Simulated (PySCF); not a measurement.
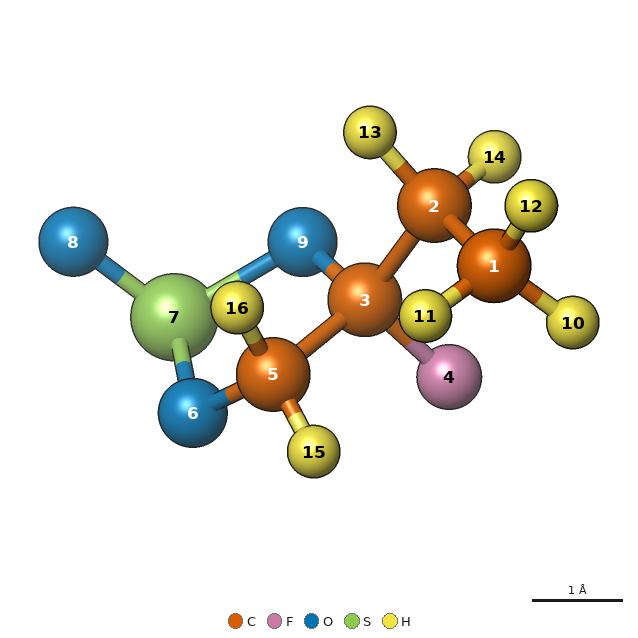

The view is orthographic, and the bar gives the scale. Geometry: a frame of a GFN2-xTB molecular-dynamics simulation, not a minimum.

Give an XYZ file in the frame of the picture: x to the right, y up, z towards the viewer, origin at the mean of the atomic positions.

```xyz
16
C4H7FO3S
C    1.53   0.26   1.39
C    0.87   0.93   0.24
C    0.09  -0.12  -0.65
F    1.03  -0.98  -1.21
C   -0.93  -0.95   0.15
O   -1.83  -1.38  -0.80
S   -2.03  -0.31  -2.09
O   -3.16   0.53  -1.85
O   -0.60   0.53  -1.63
H    2.41  -0.37   1.02
H    0.77  -0.30   1.82
H    1.95   0.93   2.15
H    0.15   1.75   0.48
H    1.54   1.48  -0.45
H   -0.48  -1.81   0.58
H   -1.33  -0.20   0.86
```

The PBE0/pcSseg-1 NMR shielding run behind this (16 atoms in its input) needed 79 s on one thread (processor not recorded).
